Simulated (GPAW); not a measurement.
# Charge redistribution in Hf₂Pt

Hf₂Pt in the cubic space group Fm3̄m, a = 6.463 Å. Plotted is the density by PBE in GPAW (a 450 eV cutoff and 6 × 6 × 6 k-points) minus the superposed densities of free spherical atoms, in a plane that holds the shortest Pt–Hf distance. The cell and the atoms were relaxed with PBE first. Green marks more electrons than in the free atoms, pink fewer; grey discs hide the 0.65 Å about each nucleus in or near the plane. Values under −0.18 e/Å³, found near nuclei, share the last colour.

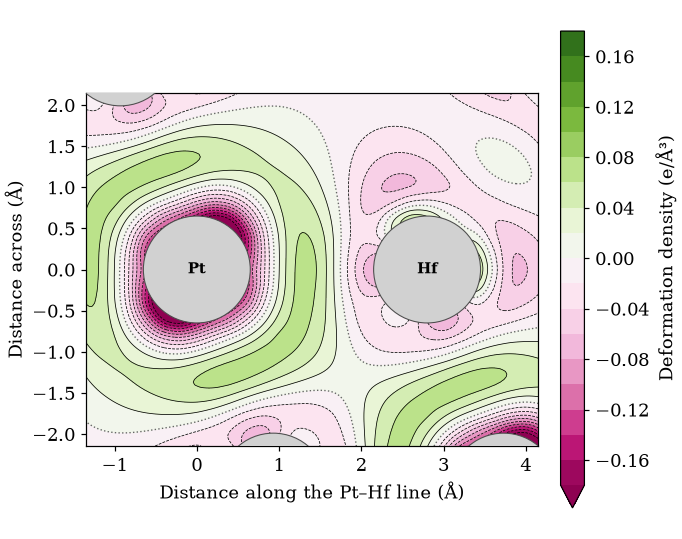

## Questions

1. Does electron density gather or thin out halfway between Pt and Hf?
2. How far apart are Pt and Hf?

## Answers

1. It gathers: the map stands at 0.072 e/Å³ there.
2. 2.80 Å, read along the horizontal axis.

Summed over the region nearest to each atom, the charges are Pt −0.32 e and Hf +0.16 e (positive: electrons lost). Whether Hf₂Pt takes this structure at room conditions isn't tested here.

Unless a measurement is named, the values are calculated.

Measured cost: 11 s on 4 MPI ranks of Intel Xeon Platinum 8488C (Sapphire Rapids), shared host (GPAW, SCF and density, PBE, Hf2Pt, 3 atoms, k-mesh 6×6×6, cutoff 450 eV).
